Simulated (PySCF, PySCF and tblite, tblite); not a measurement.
# C5H3NO3: a path driven as rotation about a bond, and NMR exchange

How fast is rotation about a bond in C5H3NO3 (`NC(=O)C(=O)C#CC=O`), and when do the exchanging lines merge?

Computed with tblite 0.8.0 (tight binding) and PySCF 2.14.0 (DFT, with response routines of our own); each step states its level. Atoms count from 0 throughout.

## 1. The starting structure

12 atoms, charge 0, multiplicity 1; geometry from: force field or distance geometry start.

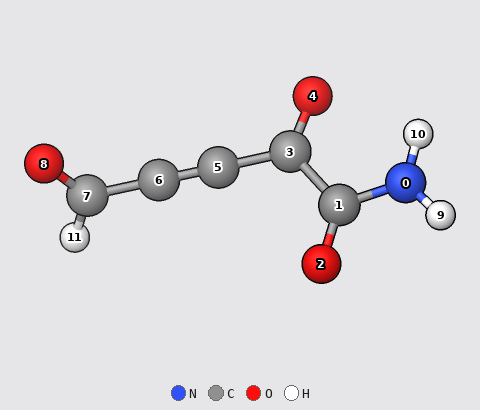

The starting geometry (nitrogen blue, carbon grey, oxygen red, hydrogen white), atoms numbered.

## 2. GFN2-xTB relaxation, start minimum

What the job is given:

```
{"job": {"xc": "GFN2-xTB", "basis": "xTB", "kind": "relax"}, "charge": 0, "multiplicity": 1}
N      2.926500    -0.012900     0.332800
C      1.596600    -0.255500     0.612000
O      1.241000    -0.840900     1.634700
C      0.601500     0.244800    -0.441100
O      1.027200     0.728900    -1.464100
C     -0.827500     0.127400    -0.220700
C     -2.006000     0.046700    -0.037200
C     -3.418900    -0.045500     0.198400
O     -4.107800     0.953700     0.274100
H      3.632600    -0.323500     0.975400
H      3.169800     0.449200    -0.535200
H     -3.833800    -1.073000     0.291200
```

The run is started by

```sh
$ OMP_NUM_THREADS=1 python ens_run.py task.json out
```

One launch serves the whole session.

The program printed:

```text
step      E/eV     max force
  0    -740.91856    2.343
  1    -740.90633    4.142
  2    -741.02383    0.819
  3    -741.03753    0.737
  4    -741.05382    0.571
  5    -741.06671    0.293
  6    -741.07075    0.208
  7    -741.07782    0.205
  8    -741.08472    0.350
  9    -741.09024    0.262
 10    -741.09326    0.216
 11    -741.09501    0.105
 12    -741.09670    0.135
 13    -741.09833    0.165
 14    -741.09968    0.146
 15    -741.10085    0.108
 16    -741.10199    0.102
 17    -741.10290    0.085
 18    -741.10374    0.074
 19    -741.10453    0.079
 20    -741.10525    0.077
 21    -741.10588    0.079
 22    -741.10648    0.063
 23    -741.10721    0.084
 24    -741.10832    0.122
 25    -741.10993    0.152
 26    -741.11196    0.150
 27    -741.11393    0.118
 28    -741.11523    0.113
 29    -741.11601    0.085
 30    -741.11676    0.085
 31    -741.11764    0.087
 32    -741.11862    0.112
 33    -741.11947    0.131
 34    -741.12014    0.083
 35    -741.12063    0.067
 36    -741.12106    0.060
 37    -741.12140    0.056
 38    -741.12201    0.067
 39    -741.12253    0.071
 40    -741.12294    0.065
 41    -741.12322    0.048
 42    -741.12343    0.034
 43    -741.12359    0.041
 44    -741.12377    0.055
 45    -741.12394    0.047
 46    -741.12409    0.035
 47    -741.12425    0.032
 48    -741.12442    0.041
 49    -741.12465    0.059
 50    -741.12491    0.043
 51    -741.12513    0.057
 52    -741.12524    0.024
 53    -741.12530    0.020
 54    -741.12535    0.023
 55    -741.12543    0.022
 56    -741.12552    0.027
 57    -741.12563    0.035
 58    -741.12573    0.036
 59    -741.12580    0.029
 60    -741.12584    0.021
 61    -741.12587    0.017
 62    -741.12588    0.012
 63    -741.12588    0.008
 64    -741.12589    0.008
 65    -741.12589    0.014
 66    -741.12590    0.006
 67    -741.12590    0.005
 68    -741.12590    0.006
 69    -741.12590    0.005
 70    -741.12591    0.006
 71    -741.12591    0.007
 72    -741.12592    0.006
 73    -741.12592    0.003
 74    -741.12592    0.004
 75    -741.12592    0.004
 76    -741.12592    0.006
 77    -741.12593    0.009
 78    -741.12594    0.016
 79    -741.12596    0.016
 80    -741.12598    0.014
 81    -741.12599    0.005
 82    -741.12600    0.003
 83    -741.12600    0.004
 84    -741.12600    0.003
 85    -741.12600    0.002
```

It took 0.37 s on 1 thread of Arm Neoverse V2, shared host.

Gain 0.207 eV; displacement 0.21 Å root mean square.

## 3. Relaxed scan, rotation

What the job is given:

```
{"job": {"xc": "GFN2-xTB", "basis": "xTB", "coordinate": [["t", [2, 1, 0, 9], 0.25], ["t", [2, 1, 0, 10], 0.25], ["t", [3, 1, 0, 9], 0.25], ["t", [3, 1, 0, 10], 0.25]], "kind": "drive"}, "charge": 0, "multiplicity": 1}
N      2.797233    -0.028103     0.383713
C      1.492268    -0.221836     0.621450
O      1.009347    -0.697726     1.620519
C      0.645714     0.249175    -0.592800
O      1.171347     0.626420    -1.612982
C     -0.752871     0.176856    -0.345701
C     -1.925249     0.101477    -0.048168
C     -3.310629    -0.033779     0.268830
O     -4.033500     0.826144     0.685301
H      3.488472    -0.289240     1.066373
H      3.080777     0.359186    -0.503673
H     -3.661711    -1.069258     0.077486
```

The program printed:

```text
point  coordinate     E/eV
  0     13.600     -741.07417
  1     27.900     -740.92665
  2     42.600     -740.71342
  3     57.800     -740.48751
  4     73.500     -740.30944
  5     89.500     -740.23857
  6    105.700     -740.31552
  7    121.300     -740.49162
  8    136.600     -740.71381
  9    151.300     -740.92662
 10    165.500     -741.07311
 11    179.500     -741.12124
```

Wall time 1.5 s (1 thread of Arm Neoverse V2, shared host).

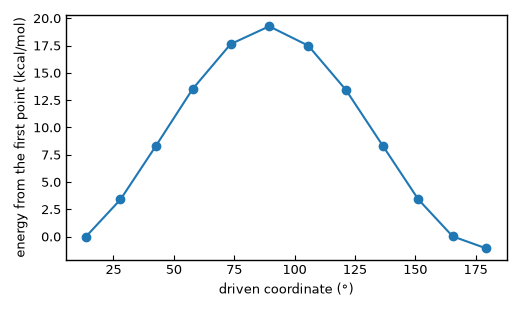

Energy along the scan.

## 4. Nudged elastic band, leg 1

The job, as its differences from that of step 3:

```diff
@@ -1,2 +1,2 @@
-{"job": {"xc": "GFN2-xTB", "basis": "xTB", "coordinate": [["t", [2, 1, 0, 9], 0.25], ["t", [2, 1, 0, 10], 0.25], ["t", [3, 1, 0, 9], 0.25], ["t", [3, 1, 0, 10], 0.25]], "kind": "drive"}, "charge": 0, "multiplicity": 1}
+{"job": {"xc": "GFN2-xTB", "basis": "xTB", "kind": "neb"}, "charge": 0, "multiplicity": 1}
 N      2.797233    -0.028103     0.383713
```

The program printed:

```text
image   E - E0 / eV
  0       0.0000
  1       0.3508
  2       0.8853
  3       0.7336
  4       0.2969
  5       0.0288
  6       0.0000
```

It took 2.5 s on 1 thread of Arm Neoverse V2, shared host; peak memory 0.19 GiB.

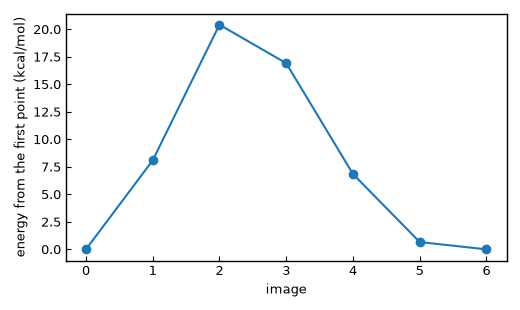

Energy along the band.

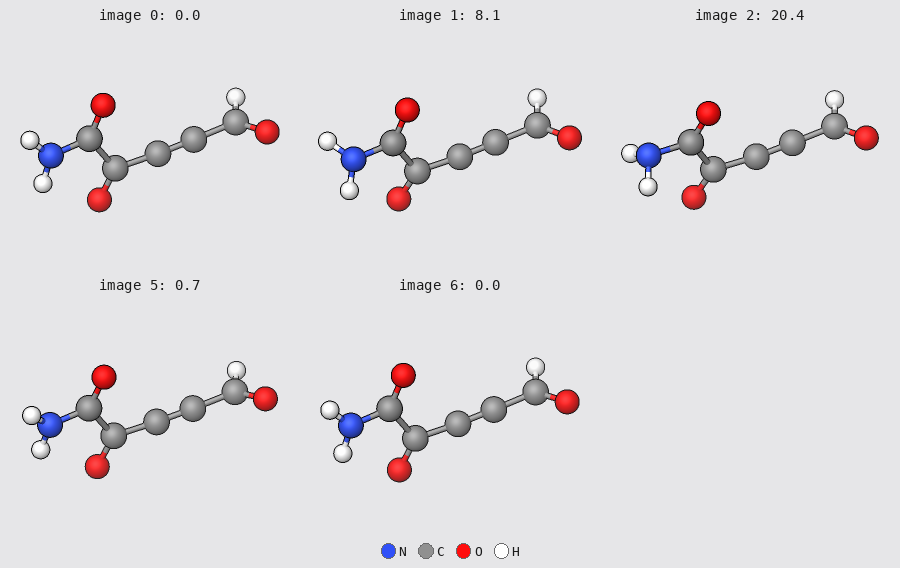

Images along the band, with energies in kcal/mol.

## 5. Saddle search, leg 1

What the job is given:

```
{"job": {"xc": "GFN2-xTB", "basis": "xTB", "kind": "saddle"}, "charge": 0, "multiplicity": 1}
N      2.875177    -0.028906     0.455453
C      1.482105    -0.096132     0.628791
O      0.938449    -0.311452     1.668146
C      0.676645     0.127432    -0.706873
O      1.267113     0.293793    -1.746804
C     -0.725999     0.099168    -0.507486
C     -1.899157     0.058446    -0.199781
C     -3.287102    -0.045181     0.110570
O     -4.021080     0.851803     0.415002
H      3.179804    -0.724556    -0.221491
H      3.144321     0.874004     0.071937
H     -3.630275    -1.098421     0.032535
```

The program printed:

```text
step      E/eV     max force
  0    -740.24073   0.0108
  1    -740.24180   0.1542
  2    -740.24143   0.0378
  3    -740.24103   0.0081
  4    -740.24137   0.0266
  5    -740.24117   0.0044
  6    -740.24132   0.0044
  7    -740.24147   0.0062
  8    -740.24163   0.0062
  9    -740.24179   0.0062
 10    -740.24199   0.0095
 11    -740.24219   0.0062
 12    -740.24242   0.0173
 13    -740.24263   0.0196
 14    -740.24281   0.0196
 15    -740.24296   0.0198
 16    -740.24310   0.0193
 17    -740.24316   0.0469
 18    -740.24316   0.0059
 19    -740.24319   0.0195
 20    -740.24318   0.0030
lowest wavenumbers (cm-1): -520.1 23.4 52.5 89.4 95.6 202.2
```

Wall time 2.7 s (1 thread of Arm Neoverse V2, shared host); peak memory 0.19 GiB.

Point group C1; 1 imaginary mode, 520i cm⁻¹, carried by H9, H10. Steps downhill from it reached both ends.

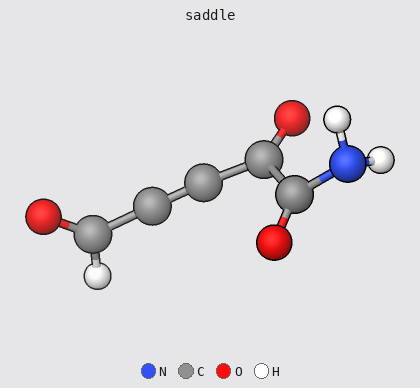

The saddle point.

## 6. Saddle search, other pyramid

What the job is given:

```
{"job": {"xc": "GFN2-xTB", "basis": "xTB", "kind": "saddle"}, "charge": 0, "multiplicity": 1}
N      2.859041     0.070757     0.476833
C      1.484899    -0.193581     0.608156
O      0.958473    -0.569469     1.609843
C      0.680484     0.019683    -0.729171
O      1.272429     0.148595    -1.773456
C     -0.721285     0.036516    -0.523736
C     -1.891690     0.050702    -0.203143
C     -3.279445     0.016373     0.122583
O     -3.980499     0.959388     0.359020
H      3.134470     0.807462     1.122631
H      3.407417    -0.747312     0.731162
H     -3.657250    -1.027414     0.131469
```

The program printed:

```text
step      E/eV     max force
  0    -740.18450   0.9742
  1    -740.20885   0.0628
  2    -740.21012   0.1677
  3    -740.20976   0.0245
  4    -740.21091   0.0923
  5    -740.21022   0.0081
  6    -740.21094   0.0181
  7    -740.21166   0.0354
  8    -740.21242   0.0367
  9    -740.21320   0.0359
 10    -740.21429   0.0575
 11    -740.21542   0.0414
 12    -740.21694   0.1091
 13    -740.21607   0.0172
 14    -740.21700   0.0353
 15    -740.21795   0.0418
 16    -740.21891   0.0251
 17    -740.22025   0.0668
 18    -740.21946   0.0112
 19    -740.22025   0.0222
 20    -740.22104   0.0270
 21    -740.22183   0.0158
 22    -740.22297   0.0415
 23    -740.22229   0.0095
 24    -740.22295   0.0150
 25    -740.22359   0.0175
 26    -740.22425   0.0116
 27    -740.22519   0.0260
 28    -740.22614   0.0309
 29    -740.22712   0.0281
 30    -740.22849   0.0474
 31    -740.22982   0.0335
 32    -740.23167   0.0900
 33    -740.23061   0.0128
 34    -740.23170   0.0281
 35    -740.23279   0.0345
 36    -740.23390   0.0197
 37    -740.23538   0.0542
 38    -740.23452   0.0094
 39    -740.23537   0.0178
 40    -740.23621   0.0223
 41    -740.23706   0.0118
 42    -740.23820   0.0328
 43    -740.23752   0.0077
 44    -740.23817   0.0118
 45    -740.23881   0.0137
 46    -740.23944   0.0092
 47    -740.24030   0.0205
 48    -740.24114   0.0235
 49    -740.24196   0.0205
 50    -740.24304   0.0355
 51    -740.24409   0.0264
 52    -740.24533   0.0685
 53    -740.24465   0.0085
 54    -740.24537   0.0218
 55    -740.24603   0.0249
 56    -740.24665   0.0151
 57    -740.24736   0.0429
 58    -740.24697   0.0057
 59    -740.24737   0.0134
 60    -740.24773   0.0155
 61    -740.24804   0.0091
 62    -740.24838   0.0267
 63    -740.24819   0.0036
lowest wavenumbers (cm-1): -521.9 30.6 50.2 85.2 97.5 182.1
```

Run time: 7.5 s. Hardware: 1 thread of Arm Neoverse V2, shared host; peak memory 0.19 GiB.

Point group C1; 1 imaginary mode, 522i cm⁻¹, carried by H9, H10. Steps downhill from it reached both ends.

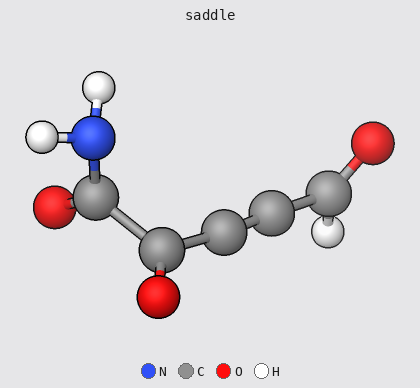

The saddle point.

(Part 1 of 2 ends here.)
